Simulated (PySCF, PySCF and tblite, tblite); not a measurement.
# C₇H₁₃Br: a path driven as ring inversion, and NMR exchange, part 2 of 2

PySCF and tblite. Atoms count from 0.

## 10. Shieldings, saddle of leg 2: PBE0/pcSseg-1

The job: settings as JSON, then the geometry in Å.

```
{"job": {"kind": "nmr", "xc": "PBE0", "basis": "pcSseg-1", "pop": false}, "charge": 0, "multiplicity": 1}
C     -1.648515    -0.252119     1.042019
C     -1.167957    -0.322232    -0.404714
C     -0.648532     1.019309    -0.914363
C      0.677026     1.469421    -0.273405
C      1.509432     0.401732     0.459439
Br     3.429808     0.665136    -0.017507
C      1.142897    -1.080366     0.289063
C     -0.055813    -1.345766    -0.618349
H     -1.942732    -1.239476     1.391418
H     -2.511764     0.405939     1.115026
H     -0.875628     0.131889     1.701304
H     -2.022544    -0.610400    -1.027846
H     -1.398383     1.795078    -0.750617
H     -0.508379     0.929318    -1.993932
H      1.280680     1.919633    -1.062280
H      0.470835     2.264859     0.446190
H      1.513127     0.634627     1.526009
H      0.927138    -1.487587     1.279603
H      1.995140    -1.639627    -0.099195
H     -0.419794    -2.356177    -0.422791
H      0.253959    -1.303189    -1.665074
```

What it wrote:

```text
coarse grid: 75728 points
cycle   1  E = -2847.7314230761  dE = -4.124e-01  |g| = 7.750e-01  |ddm| = 4.034e+00
cycle   2  E = -2847.7278552977  dE =  3.568e-03  |g| = 5.441e-01  |ddm| = 7.709e-01
cycle   3  E = -2847.7780250753  dE = -5.017e-02  |g| = 1.666e-01  |ddm| = 5.526e-01
cycle   4  E = -2847.7847336822  dE = -6.709e-03  |g| = 2.652e-02  |ddm| = 1.780e-01
cycle   5  E = -2847.7848454802  dE = -1.118e-04  |g| = 8.595e-03  |ddm| = 2.950e-02
cycle   6  E = -2847.7848628043  dE = -1.732e-05  |g| = 1.973e-03  |ddm| = 8.557e-03
cycle   7  E = -2847.7848634913  dE = -6.870e-07  |g| = 8.155e-04  |ddm| = 2.534e-03
final grid: 161368 points
cycle   8  E = -2847.7847870232  dE =  8.514e-08  |g| = 1.256e-03  |ddm| = 3.387e-03
cycle   9  E = -2847.7847864785  dE =  5.448e-07  |g| = 1.956e-03  |ddm| = 3.059e-03
cycle  10  E = -2847.7847874035  dE = -9.250e-07  |g| = 1.230e-04  |ddm| = 1.878e-03
cycle  11  E = -2847.7847874070  dE = -3.598e-09  |g| = 1.234e-05  |ddm| = 1.089e-04
cycle  12  E = -2847.7847874071  dE = -4.593e-11  |g| = 4.421e-06  |ddm| = 2.171e-05
converged SCF energy = -2847.7847874071

GIAO shielding tensors (ppm)
atom      isotropic    diamagn.    paramagn.     s11        s22        s33       span
  0 C      167.737     247.795     -80.058    152.422    163.610    187.179     34.757
  1 C      158.513     246.156     -87.644    151.376    157.559    166.603     15.227
  2 C      154.989     245.999     -91.010    144.494    151.782    168.690     24.196
  3 C      154.578     242.737     -88.159    122.479    159.086    182.168     59.689
  4 C      129.399     241.178    -111.779     86.111    130.952    171.134     85.023
  5 Br    1872.349    3122.028   -1249.679    936.492   1711.004   2969.551   2033.059
  6 C      152.862     244.206     -91.344    121.245    155.373    181.968     60.722
  7 C      154.450     246.413     -91.963    142.850    154.282    166.218     23.368
  8 H       30.781      29.924       0.858     26.212     27.943     38.188     11.976
  9 H       30.654      29.704       0.950     26.295     27.530     38.138     11.843
 10 H       30.924      31.183      -0.258     26.172     32.332     34.270      8.098
 11 H       29.967      31.357      -1.390     25.664     27.207     37.032     11.368
 12 H       30.245      30.553      -0.308     25.541     28.253     36.939     11.399
 13 H       29.790      30.679      -0.889     24.775     28.644     35.950     11.175
 14 H       29.247      29.103       0.144     22.095     31.942     33.703     11.608
 15 H       29.123      29.175      -0.052     23.918     28.956     34.495     10.577
 16 H       27.054      28.921      -1.868     22.384     26.873     31.904      9.520
 17 H       29.184      29.997      -0.813     25.086     28.372     34.093      9.006
 18 H       29.270      29.257       0.013     22.419     31.590     33.802     11.382
 19 H       30.251      30.476      -0.225     25.545     27.875     37.334     11.788
 20 H       29.901      30.756      -0.856     25.858     28.352     35.492      9.635
```

Run time: 47 s. Hardware: 1 thread of Arm Neoverse V2, shared host; peak memory 1.1 GiB.

Key values: HOMO -7.61 eV, LUMO -0.21 eV; dipole 2.56 D.

Orbitals, density, ELF and potential are computed afterwards from the orbital file.

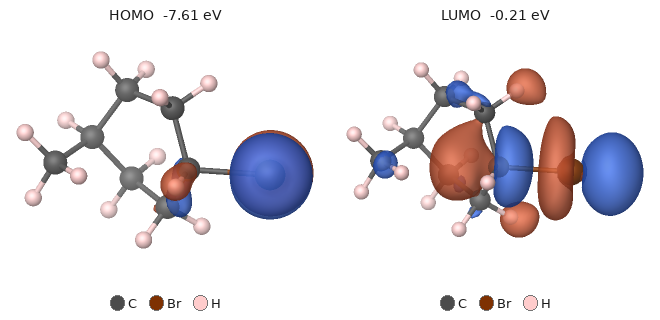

PBE0/pcSseg-1 orbitals near the gap, drawn at the value that encloses 70 % of each; the two colours are the two signs.

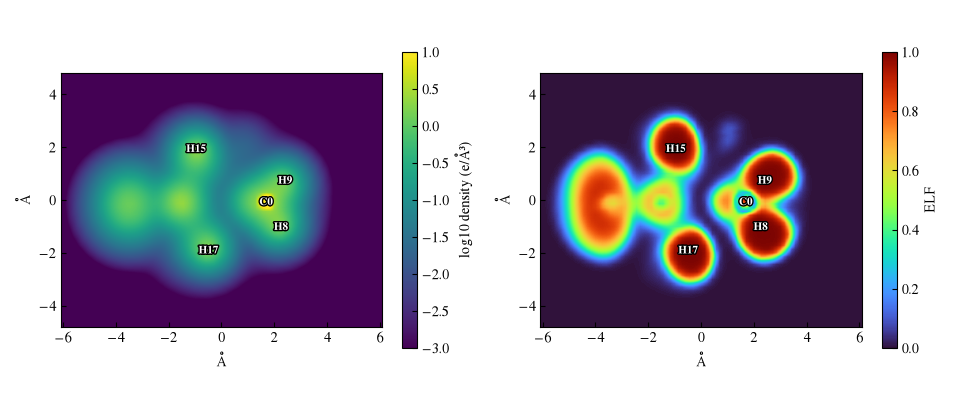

Density (left) and ELF (right) in a plane through or near 5 of the atoms.

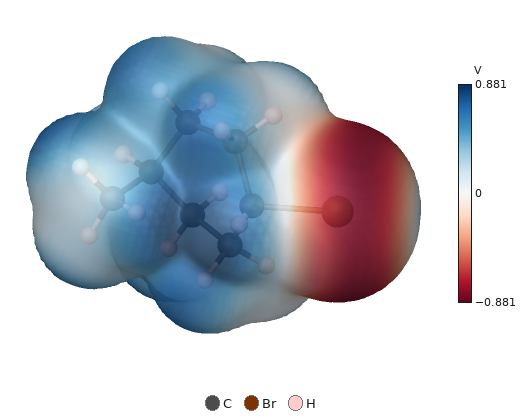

Electrostatic potential on the surface of density 0.002 e/bohr³; red is low, blue high. It runs from -0.85 V near Br5 to 0.88 V near H16.

## 11. Shieldings, end: PBE0/pcSseg-1

The job: settings as JSON, then the geometry in Å.

```
{"job": {"kind": "nmr", "xc": "PBE0", "basis": "pcSseg-1", "pop": false}, "charge": 0, "multiplicity": 1}
C     -1.887549    -0.294916     1.067757
C     -1.080712    -0.338614    -0.228822
C     -0.515127     1.034511    -0.605908
C      0.608245     1.478556     0.326786
C      1.716449     0.442740     0.403920
Br     2.668156     0.354310    -1.327832
C      1.182201    -0.932166     0.765767
C      0.056685    -1.363483    -0.170041
H     -2.302600    -1.276920     1.284329
H     -2.711143     0.409557     0.973190
H     -1.278577     0.009145     1.914703
H     -1.765553    -0.647034    -1.027580
H     -1.312401     1.780247    -0.590873
H     -0.127204     0.987065    -1.626391
H      1.013049     2.434079    -0.015480
H      0.219796     1.629338     1.337390
H      2.490162     0.755409     1.109828
H      0.818814    -0.889842     1.795802
H      1.989661    -1.667561     0.732274
H     -0.332440    -2.330306     0.154953
H      0.465290    -1.493583    -1.175092
```

What it wrote:

```text
coarse grid: 75728 points
cycle   1  E = -2847.7500781128  dE = -3.699e-01  |g| = 7.805e-01  |ddm| = 4.020e+00
cycle   2  E = -2847.7457829645  dE =  4.295e-03  |g| = 5.545e-01  |ddm| = 8.023e-01
cycle   3  E = -2847.7978076210  dE = -5.202e-02  |g| = 1.686e-01  |ddm| = 5.764e-01
cycle   4  E = -2847.8046169545  dE = -6.809e-03  |g| = 3.122e-02  |ddm| = 1.902e-01
cycle   5  E = -2847.8047871883  dE = -1.702e-04  |g| = 1.106e-02  |ddm| = 3.784e-02
cycle   6  E = -2847.8048164799  dE = -2.929e-05  |g| = 2.074e-03  |ddm| = 1.075e-02
cycle   7  E = -2847.8048172367  dE = -7.568e-07  |g| = 7.356e-04  |ddm| = 2.492e-03
final grid: 161368 points
cycle   8  E = -2847.8049665893  dE = -1.002e-07  |g| = 9.950e-04  |ddm| = 3.555e-03
cycle   9  E = -2847.8049663329  dE =  2.564e-07  |g| = 1.438e-03  |ddm| = 2.298e-03
cycle  10  E = -2847.8049668218  dE = -4.889e-07  |g| = 1.172e-04  |ddm| = 1.393e-03
cycle  11  E = -2847.8049668252  dE = -3.305e-09  |g| = 1.068e-05  |ddm| = 1.059e-04
cycle  12  E = -2847.8049668252  dE = -1.455e-11  |g| = 5.633e-06  |ddm| = 2.157e-05
converged SCF energy = -2847.8049668252

GIAO shielding tensors (ppm)
atom      isotropic    diamagn.    paramagn.     s11        s22        s33       span
  0 C      168.092     247.170     -79.079    143.462    171.853    188.961     45.500
  1 C      156.392     244.766     -88.373    153.879    155.996    159.302      5.424
  2 C      158.148     245.667     -87.519    145.986    157.573    170.884     24.898
  3 C      154.526     246.104     -91.578    135.612    155.541    172.424     36.812
  4 C      119.943     245.500    -125.557     79.850    114.730    165.250     85.400
  5 Br    2237.192    3123.543    -886.351   1553.529   2177.050   2980.996   1427.466
  6 C      154.548     246.155     -91.607    135.672    155.578    172.395     36.722
  7 C      158.118     245.695     -87.577    145.873    157.609    170.872     25.000
  8 H       30.850      29.370       1.480     26.167     28.161     38.222     12.056
  9 H       30.845      29.387       1.457     26.168     28.139     38.227     12.059
 10 H       30.360      30.635      -0.275     25.872     30.785     34.423      8.551
 11 H       29.825      31.207      -1.382     25.472     27.541     36.462     10.990
 12 H       30.483      30.585      -0.102     25.547     28.362     37.540     11.993
 13 H       29.145      29.929      -0.785     24.131     30.006     33.298      9.167
 14 H       29.865      29.435       0.431     24.675     28.437     36.483     11.809
 15 H       29.726      30.448      -0.722     25.181     28.441     35.557     10.375
 16 H       27.034      29.690      -2.655     21.239     26.205     33.660     12.422
 17 H       29.731      30.403      -0.671     25.190     28.449     35.554     10.364
 18 H       29.868      29.395       0.473     24.677     28.436     36.491     11.815
 19 H       30.486      30.522      -0.036     25.549     28.364     37.545     11.996
 20 H       29.144      29.906      -0.762     24.123     30.018     33.290      9.167
```

It took 38 s on 1 thread of Arm Neoverse V2, shared host; peak memory 1.1 GiB.

This run: HOMO -7.64 eV, LUMO 0.22 eV; dipole 2.16 D.

## 12. Single-point energy, saddle of leg 1: PBE0/pcSseg-1

The job: settings as JSON, then the geometry in Å.

```
{"job": {"kind": "sp", "xc": "PBE0", "basis": "pcSseg-1", "pop": false}, "charge": 0, "multiplicity": 1}
C     -2.143504    -0.431238     0.725644
C     -1.093628    -0.268900    -0.375401
C     -0.599329     1.190263    -0.386852
C      0.890645     1.327941    -0.671755
C      1.610049     0.539662     0.400746
Br     3.540188     0.969115     0.415482
C      1.433542    -0.948981     0.171928
C      0.000058    -1.358425    -0.237139
H     -2.604572    -1.415293     0.676887
H     -2.926890     0.315721     0.615234
H     -1.688948    -0.311500     1.707220
H     -1.596205    -0.453640    -1.330499
H     -0.795438     1.642283     0.589233
H     -1.167262     1.759558    -1.124324
H      1.141716     0.933704    -1.658660
H      1.174894     2.381768    -0.641343
H      1.259594     0.842412     1.390142
H      1.735235    -1.491220     1.070520
H      2.116406    -1.250568    -0.625993
H     -0.359835    -2.094694     0.482560
H      0.073286    -1.877969    -1.193629
```

What it wrote:

```text
coarse grid: 75728 points
cycle   1  E = -2847.7363070948  dE = -4.055e-01  |g| = 7.710e-01  |ddm| = 4.054e+00
cycle   2  E = -2847.7360071549  dE =  2.999e-04  |g| = 5.267e-01  |ddm| = 7.284e-01
cycle   3  E = -2847.7809946730  dE = -4.499e-02  |g| = 1.578e-01  |ddm| = 5.271e-01
cycle   4  E = -2847.7869958055  dE = -6.001e-03  |g| = 3.004e-02  |ddm| = 1.885e-01
cycle   5  E = -2847.7871763935  dE = -1.806e-04  |g| = 1.182e-02  |ddm| = 4.052e-02
cycle   6  E = -2847.7872090682  dE = -3.267e-05  |g| = 1.849e-03  |ddm| = 1.114e-02
cycle   7  E = -2847.7872096461  dE = -5.779e-07  |g| = 8.250e-04  |ddm| = 2.372e-03
final grid: 161368 points
cycle   8  E = -2847.7873010235  dE =  7.126e-08  |g| = 1.186e-03  |ddm| = 2.944e-03
cycle   9  E = -2847.7873006095  dE =  4.141e-07  |g| = 1.762e-03  |ddm| = 2.812e-03
cycle  10  E = -2847.7873013688  dE = -7.593e-07  |g| = 1.311e-04  |ddm| = 1.719e-03
cycle  11  E = -2847.7873013729  dE = -4.123e-09  |g| = 1.059e-05  |ddm| = 1.162e-04
cycle  12  E = -2847.7873013729  dE = -2.092e-11  |g| = 4.884e-06  |ddm| = 2.084e-05
converged SCF energy = -2847.7873013729
```

Run time: 19 s. Hardware: 1 thread of Arm Neoverse V2, shared host; peak memory 0.91 GiB.

This run: HOMO -7.65 eV, LUMO 0.03 eV; dipole 2.54 D.

**Single-point energy, minimum 1: PBE0/pcSseg-1**

The job: settings as JSON, then the geometry in Å.

```
{"job": {"kind": "sp", "xc": "PBE0", "basis": "pcSseg-1", "pop": false}, "charge": 0, "multiplicity": 1}
C     -1.757733    -0.417886     1.248389
C     -1.149699    -0.271400    -0.146377
C     -0.664900     1.169906    -0.410819
C      0.862133     1.296392    -0.413852
C      1.433211     0.495187     0.739461
Br     3.370385     0.863584     0.918442
C      1.192180    -1.002287     0.556879
C     -0.006214    -1.264858    -0.363701
H     -2.073541    -1.445437     1.416078
H     -2.629745     0.224915     1.348096
H     -1.046939    -0.148314     2.024623
H     -1.937312    -0.513054    -0.868532
H     -1.073705     1.830435     0.356339
H     -1.038663     1.521808    -1.373520
H      1.278259     0.927283    -1.353317
H      1.139950     2.348422    -0.320961
H      1.013408     0.855822     1.680767
H      1.030853    -1.467688     1.530924
H      2.071318    -1.475461     0.115425
H     -0.365049    -2.281780    -0.196391
H      0.313304    -1.202599    -1.405769
```

What it wrote:

```text
coarse grid: 75728 points
cycle   1  E = -2847.7419250976  dE = -3.946e-01  |g| = 7.735e-01  |ddm| = 4.073e+00
cycle   2  E = -2847.7390818611  dE =  2.843e-03  |g| = 5.403e-01  |ddm| = 7.470e-01
cycle   3  E = -2847.7870249496  dE = -4.794e-02  |g| = 1.669e-01  |ddm| = 5.473e-01
cycle   4  E = -2847.7936866016  dE = -6.662e-03  |g| = 3.151e-02  |ddm| = 1.925e-01
cycle   5  E = -2847.7938754898  dE = -1.889e-04  |g| = 1.303e-02  |ddm| = 4.169e-02
cycle   6  E = -2847.7939156924  dE = -4.020e-05  |g| = 1.885e-03  |ddm| = 1.223e-02
cycle   7  E = -2847.7939162826  dE = -5.902e-07  |g| = 8.029e-04  |ddm| = 2.361e-03
final grid: 161368 points
cycle   8  E = -2847.7940239209  dE =  3.830e-08  |g| = 1.098e-03  |ddm| = 2.905e-03
cycle   9  E = -2847.7940236211  dE =  2.998e-07  |g| = 1.567e-03  |ddm| = 2.426e-03
cycle  10  E = -2847.7940242083  dE = -5.872e-07  |g| = 1.381e-04  |ddm| = 1.487e-03
cycle  11  E = -2847.7940242130  dE = -4.677e-09  |g| = 1.085e-05  |ddm| = 1.270e-04
cycle  12  E = -2847.7940242130  dE = -3.092e-11  |g| = 4.998e-06  |ddm| = 2.129e-05
converged SCF energy = -2847.7940242130
```

Wall time 19 s (1 thread of Arm Neoverse V2, shared host); peak memory 0.91 GiB.

This run: HOMO -7.64 eV, LUMO 0.01 eV; dipole 2.58 D.

## 13. The path in numbers

The job: settings as JSON, then the geometry in Å.

```
{"job": {"smiles": "C[C@H]1CC[C@H](Br)CC1", "charge": 0, "mult": 1, "motion": "ring", "what": "6-membered ring", "atoms": [1, 2, 3, 4, 6, 7], "ring": [1, 2, 3, 4, 6, 7], "study": "path", "level": {"kind": "nmr", "xc": "PBE0", "basis": "pcSseg-1"}, "fields": [60, 200, 250], "first": 5, "seed": 561, "kind": "path"}, "charge": 0, "multiplicity": 1}
C     -2.403262    -0.545938     0.406458
C     -0.972355    -0.287197    -0.055480
C     -0.567205     1.163672     0.211379
C      0.865777     1.428469    -0.247656
C      1.809538     0.475852     0.463457
Br     3.662951     0.812005    -0.131233
C      1.441755    -0.971397     0.191413
C      0.007014    -1.227093     0.650063
H     -2.691208    -1.574243     0.200968
H     -3.096634     0.114238    -0.109252
H     -2.495412    -0.371413     1.476466
H     -0.915159    -0.471357    -1.134598
H     -0.651021     1.370003     1.281572
H     -1.244537     1.841113    -0.311907
H      0.940622     1.274478    -1.327290
H      1.143345     2.463687    -0.036145
H      1.822317     0.675337     1.537864
H      2.129072    -1.640499     0.714203
H      1.526831    -1.172249    -0.879766
H     -0.063000    -1.075215     1.730352
H     -0.258350    -2.265310     0.442213
```

What it wrote:

```text
stationary points (kcal/mol above the start)
  n  kind          group   xTB      DFT    lowest mode
  0  minimum      Cs       0.00     0.00      82.4
  1  saddle       C1      11.12    12.70    -169.0
  2  intermediate C1       6.81     8.06      62.7
  3  saddle       C1      12.95    13.88    -125.2
  4  minimum      Cs       1.58     0.75      97.2

GFN2-xTB energies: T/K, barrier G, reaction G (kcal/mol), k forward, k back (1/s)
 150.00    13.15     1.82   4.26e-07   0.000188
 200.00    13.20     1.85     0.0309       3.24
 250.00    13.28     1.89       25.2   1.13e+03
 298.15    13.37     1.93   1.89e+03   4.95e+04
 350.00    13.49     1.98   5.18e+04   8.98e+05
 400.00    13.63     2.03   5.54e+05   7.15e+06
 500.00    13.94     2.14   1.49e+07   1.28e+08

PBE0/pcSseg-1 + D3(BJ) energies: T/K, barrier G, reaction G (kcal/mol), k forward, k back (1/s)
 150.00    14.09     0.99   1.84e-08   5.06e-07
 200.00    14.14     1.02    0.00287     0.0374
 250.00    14.21     1.06       3.68       31.1
 298.15    14.30     1.10        368   2.37e+03
 350.00    14.43     1.15   1.26e+04    6.6e+04
 400.00    14.56     1.20   1.57e+05   7.14e+05
 500.00    14.87     1.31    5.3e+06   1.97e+07
```

Barriers by level (kcal/mol; entropies in cal/(mol K)). Zero-point and thermal terms come from xTB in every row. ΔG‡ leaves symmetry out; the rate counts equivalent paths (a factor of 2) and all 2 saddles; effective ΔG‡, where given, is the barrier that would give that rate by Eyring's equation alone:

```
                 level    ΔE‡  with zero-point    ΔH‡   ΔS‡  ΔG‡ (298 K)  ΔE of reaction  k at 298 K (1/s)  effective ΔG‡
              GFN2-xTB  12.95            13.16  12.82  -1.9        13.37            1.58           1.9e+03          12.98
PBE0/pcSseg-1 + D3(BJ)  13.88            14.09  13.75  -1.9        14.30            0.75           3.7e+02          13.95
```

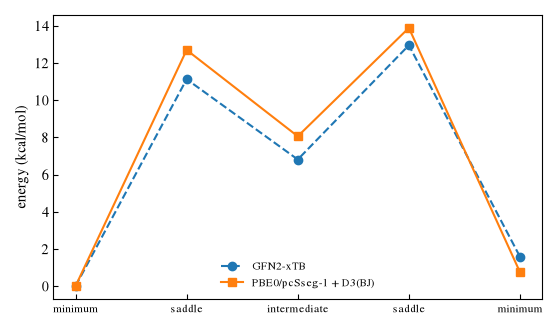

The xTB stationary points, at both levels.

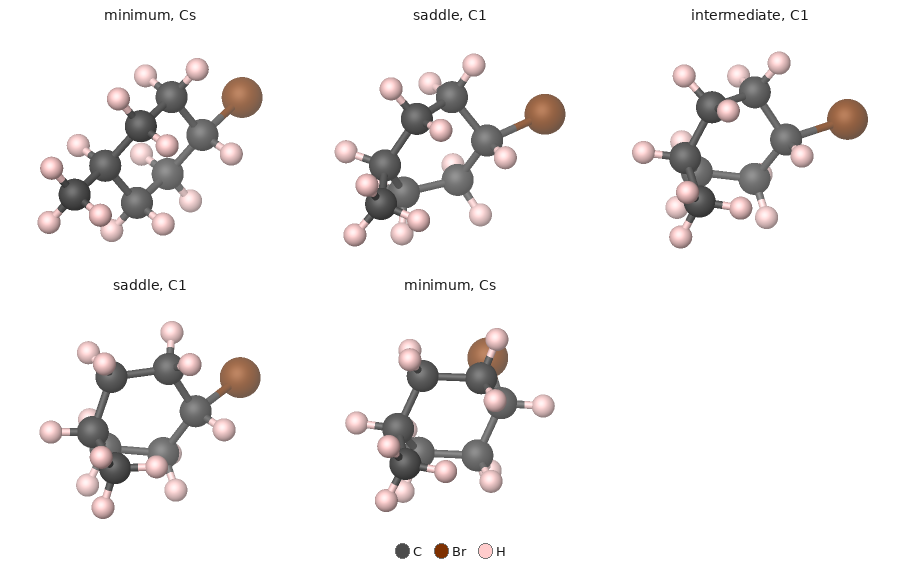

The stationary points in order.

Sites that the driver pairs across this motion, and where their lines would merge (no couplings; faster rotations or exchange between molecules can average them sooner):

```
nucleus                  sites: shielding (ppm)  proton frequency (MHz)  spread (Hz)  coalescence (K)  lines at 298 K
    ¹³C      C2, C7: 147.1; C2, C7 (end): 158.1                     250          695              292               –
    ¹³C      C3, C6: 144.1; C3, C6 (end): 154.5                     250          656              291               –
    ¹³C              C0: 162.5; C0 (end): 168.1                     250          349              284               –
    ¹³C              C1: 151.3; C1 (end): 156.4                     250          322              282               –
     ¹H            H16: 27.87; H16 (end): 27.04                     250          210              278               –
     ¹H  H13, H20: 29.97; H13, H20 (end): 29.14                     250          207              277               –
     ¹H            H11: 30.54; H11 (end): 29.82                     250          179              276               –
     ¹H  H15, H17: 29.39; H15, H17 (end): 29.73                     250           85              267               –
```

Rows that set an atom against itself at the end compare its shielding in the two forms.

## 14. Results

The summary covers parts 1 to 2.

```
                        quantity                               value
barrier (PBE0/pcSseg-1 + D3(BJ))  ΔE‡ 13.9, ΔG‡(298 K) 14.3 kcal/mol
              barrier (GFN2-xTB)                   ΔE‡ 12.9 kcal/mol
                   rate at 298 K                         3.7e+02 s⁻¹
                 end of the path         0.8 kcal/mol from the start
```

In words: The barrier is 13.9 kcal/mol at the DFT level (xTB: 12.9); with thermal terms and the count of paths the DFT value gives a rate of 3.7e+02 s⁻¹ at 298 K. An error of 1.4 kcal/mol changes that rate tenfold.
